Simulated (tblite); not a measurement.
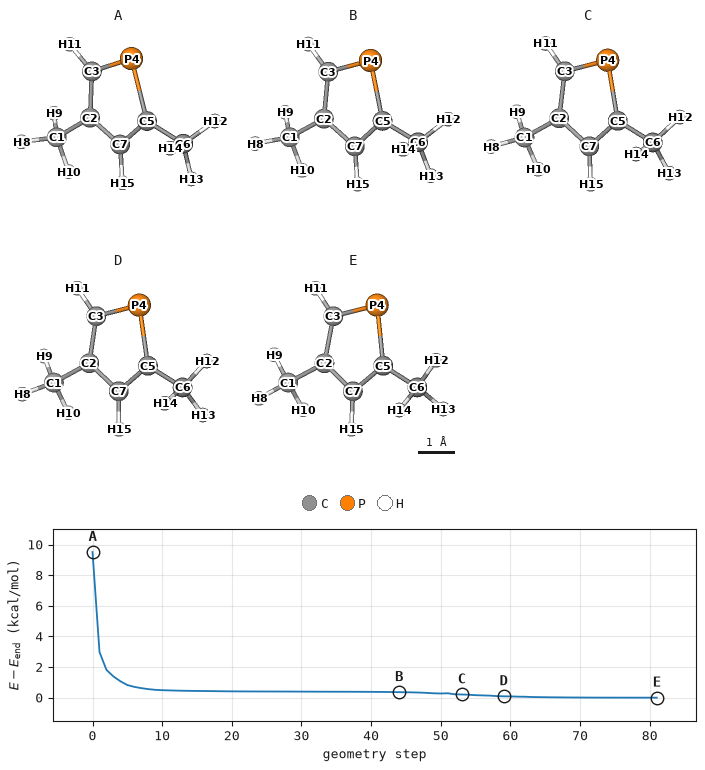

Frames of a relaxation of C6H8P (charge −1), marked on the history of the run. The picture is a ball-and-stick view, seen from a free direction.

Theory: GFN2-xTB geometry optimisation, gas phase (tblite). 

> Describe the path.

The energy falls by 9.51 kcal/mol in 81 geometry steps. The largest moves after the best rigid fit, 0.65 Å, are those of H12 and H13. By element the largest moves are H 0.65 Å, P 0.34 Å, C 0.25 Å. Some distances before and after: C3–P4 1.660 → 1.745 Å, P4–C5 1.840 → 1.757 Å, C2–C7 1.353 → 1.403 Å, C3–H11 1.117 → 1.083 Å. Bond angles that change, for instance: P4–C5–C7 107.1° → 111.9°, H12–C6–H13 112.9° → 108.2°, P4–C5–C6 128.6° → 124.2°. Groups turn about C5–C6 by about 45°, C1–C2 by about 30°. From step 0 to 44: H13 moves most (0.16 Å), energy −9.15 kcal/mol. From step 44 to 53: H atoms move most (0.16 Å), energy −0.15 kcal/mol. From step 53 to 59: H atoms move most (0.15 Å), energy −0.12 kcal/mol. From step 59 to 81: H12 moves most (0.25 Å), energy −0.09 kcal/mol.

Cost: the GFN2-xTB geometry optimisation behind this (15 atoms in its input) took 0.41 s of wall time on one thread of Intel Xeon Platinum 8488C, with a peak memory of 0.18 GiB. The host was shared with other jobs, which can slow a run.
